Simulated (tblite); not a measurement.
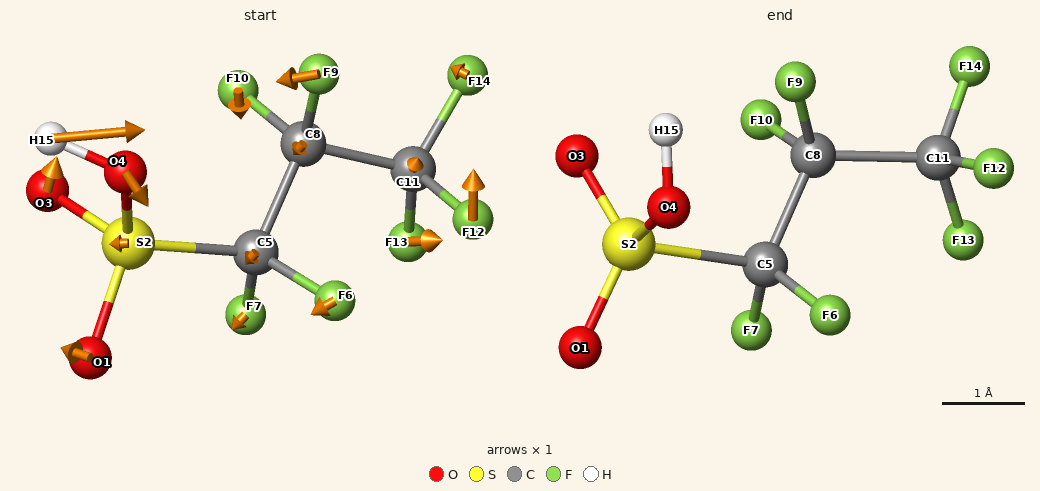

The structure of C₃HF₇O₃S before (left) and after (right) a relaxation, at one scale. The orange arrows give the displacements, at their true length.

A ball-and-stick model, seen at a tilt.

These are results of GFN2-xTB geometry optimisation, gas phase in tblite 0.8.0, not measurements. 

What changed between the two?

Over 123 geometry steps the energy falls by 45.3 kcal/mol. The atom that moves furthest after the best rigid fit is H15 (1.17 Å). By element the largest moves are H 1.17 Å, F 0.70 Å, O 0.52 Å, S 0.24 Å, C 0.23 Å. Among the contacts that change: S2–C5 1.750 → 1.887 Å, O1–S2 1.524 → 1.408 Å, S2–O4 1.672 → 1.576 Å, S2–O3 1.502 → 1.418 Å. Among the angles between lasting bonds that change: O4–S2–C5 115.3° → 98.9°, O1–S2–O3 109.2° → 121.9°, C5–C8–C11 105.8° → 114.5°. Among other motions, groups turn about S2–O4 by about 50°.

The GFN2-xTB geometry optimisation behind this (15 atoms in its input) took 1.3 s on 2 threads of Intel Xeon 6975P-C, with a peak memory of 0.18 GiB. The host was shared with other jobs.
